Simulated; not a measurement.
# A field across three layers of puckered SnS

Three layers of puckered SnS in a weak electric field along the normal (PBE-D3(BJ) in the unnamed code), with the atoms held in place. The curve is the change of the local field over that of the applied one, averaged over planes and then over 2.5 Å along z; ticks mark the 6 atomic layers.

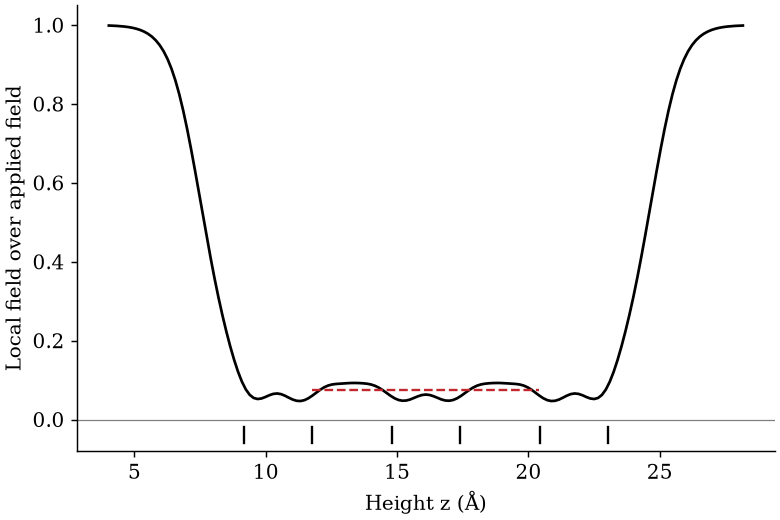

At the edges of the plot the field comes close to the applied one. In the middle it averages 0.07 of the applied field (dashed), whose inverse, about 13, is a rough figure for the permittivity of the interior across the layers, from the electrons alone since the atoms are held. It isn't uniform: in the inner half of that range it swings between 0.05 and 0.09, weakest within the layers, where the electrons are, and strongest in the gaps between them. Whether such a sheet can be made isn't tested here.

Unless a measurement is named, the values are calculated.

Wall times in the study that this comes from, which may hold more runs than are used here (unnamed code, PBE-D3(BJ), SnS, 12 atoms, k-mesh 10×12×1, cutoff 420 eV), all on 4 threads of Intel Xeon Platinum 8559C (Emerald Rapids), shared host:

| run | runs | wall time |
| --- | --- | --- |
| SCF, bands and DOS | 2 | 71 to 78 s each |
| SCF and bands | 4 | 56 to 57 s each |
